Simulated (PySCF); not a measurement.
## Electronic structure of C5H5O (SMILES [H]/[C]=C\C(C)=C=O) (doublet) in real space

The calculation's input:

```
{"job": {"kind": "epr", "basis": "pcH-1"}, "charge": 0, "multiplicity": 2}
C     -1.638047    -0.428679     1.183260
C     -1.273503     0.288439     0.173787
C      0.095689     0.313956    -0.417936
C      1.156412    -0.557196     0.194520
C      0.295451     1.093722    -1.437520
O      0.392088     1.818436    -2.348973
H     -1.297790    -1.138498     1.895453
H     -1.978166     0.943561    -0.323799
H      2.099771    -0.438802    -0.331533
H      1.299797    -0.289688     1.240761
H      0.853723    -1.602581     0.146015
```

Command:

```sh
OMP_NUM_THREADS=1 python probes_run.py task.json out
```

Geometry: GFN2-xTB.

The calculation used UKS B3LYP, pcH-1 on C H O, non-relativistic, mean-field spin-orbit, GIAO in PySCF 2.14.0, density-fitted response routines.

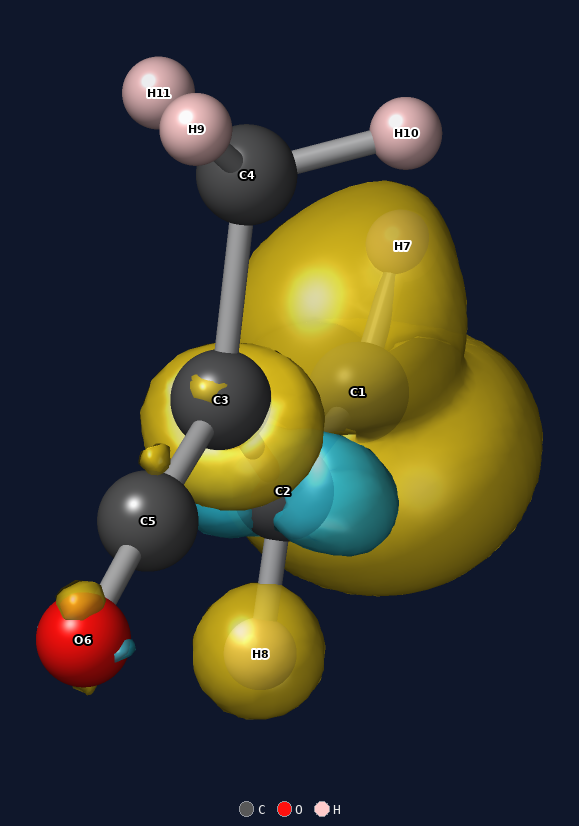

Figure 1. Isosurfaces of the spin density (α minus β) at +0.03 (yellow) and −0.03 e/Å³ (cyan), seen at an oblique angle.

Q: Which atoms carry the spin?

A: The unpaired spin (1 electron) lies mostly on C1 (about 0.8), in electrons by Hirshfeld's partition.

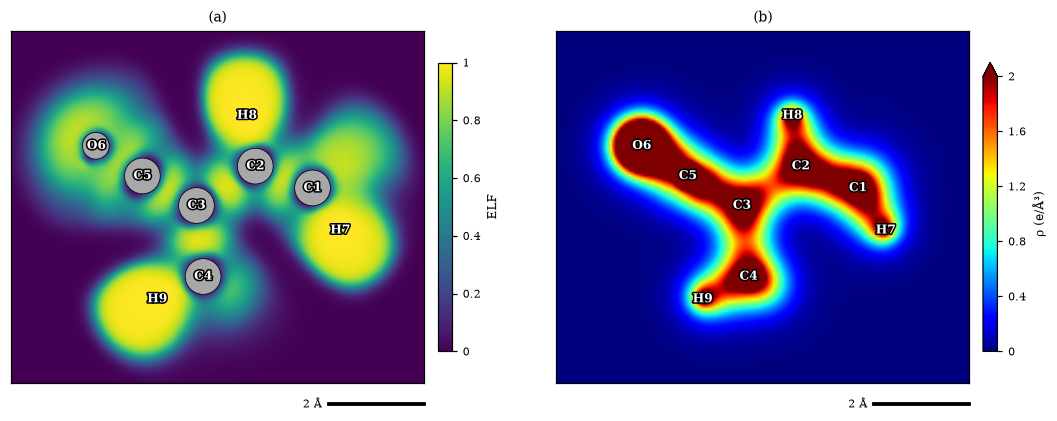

Figure 2. (a) electron localisation function; (b) electron density on the plane of atoms C3, C4 and H9. Grey discs cover the atomic cores in the ELF map.

Q: What does the map show?

A: The section cuts through C, O and H sites.
C–O (1.17 Å): ρ at the midpoint is about 3.6 e/Å³; the ELF peaks at about 0.85 between the atoms; a multiple bond.
C–C (1.29 Å): ρ at the midpoint is about 2.5 e/Å³; the ELF peaks at about 0.90 between the atoms; a multiple bond.
C–H (1.06 Å): the density is about 2.1 e/Å³ at the midpoint; the ELF climbs to about 1 towards the hydrogen, as it does in any bond to H (a covalent bond by its length).
C–C (1.49 Å): ρ is about 1.7 e/Å³ halfway; the ELF peaks at about 0.95 between the atoms (a covalent bond).
The ELF also peaks beside O6, away from the bonds: non-bonding electrons, paired or unpaired.

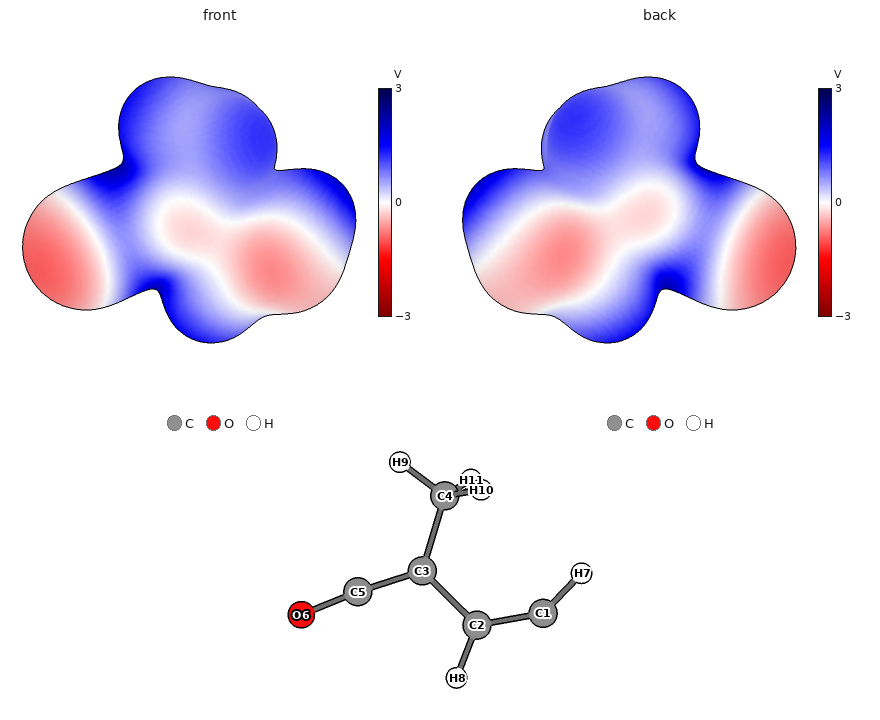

Figure 3. The electrostatic potential painted on the density surface at 0.004 e/bohr³, seen from the front and from behind; red is negative and blue positive. The bare structure is drawn below in the same view.

Q: Describe the electrostatic potential map.

A: The most negative region (about −0.9 V) lies over O6, the most positive (about +2.1 V) over C5.

The PySCF run behind this (11 atoms in its input) took 32 s on one thread of Arm Neoverse V1, with a peak memory of 0.73 GiB. The host was shared with other jobs, which can slow a run.
